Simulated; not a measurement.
# Band gap in an electric field: honeycomb SnS bilayer, AA'

Runs of a honeycomb SnS bilayer, AA', by PBEsol; each point is a run of its own. Spin–orbit coupling is left out.

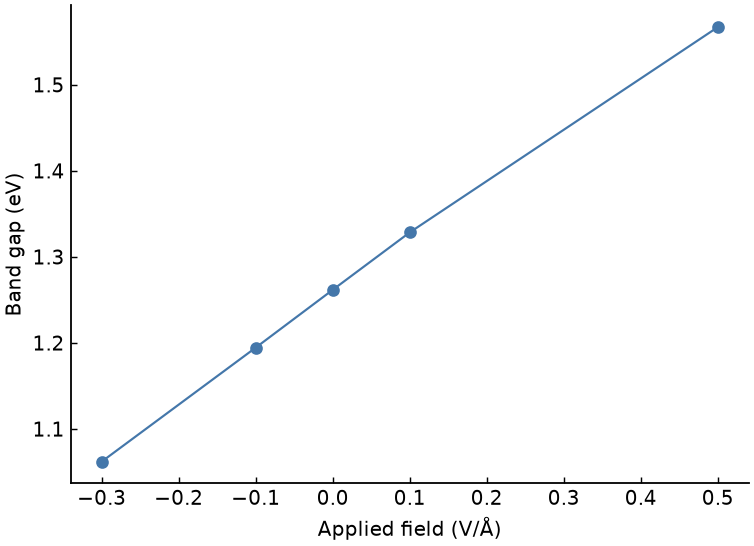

Without a field the gap is 1.26 eV; at 0.5 V/Å it is 1.57 eV.

Values given without a source come from calculations.

Measured cost of this study's runs, whether or not they are used above (PBEsol-D3(BJ), SnS, 4 atoms, k-mesh 12×12×1, cutoff 420 eV), all on 4 threads of Arm Neoverse V2, shared host:

| run | runs | wall time |
| --- | --- | --- |
| SCF, bands and DOS | 2 | 14 to 15 s each |
| SCF and bands | 3 | 8.4 to 8.8 s each |
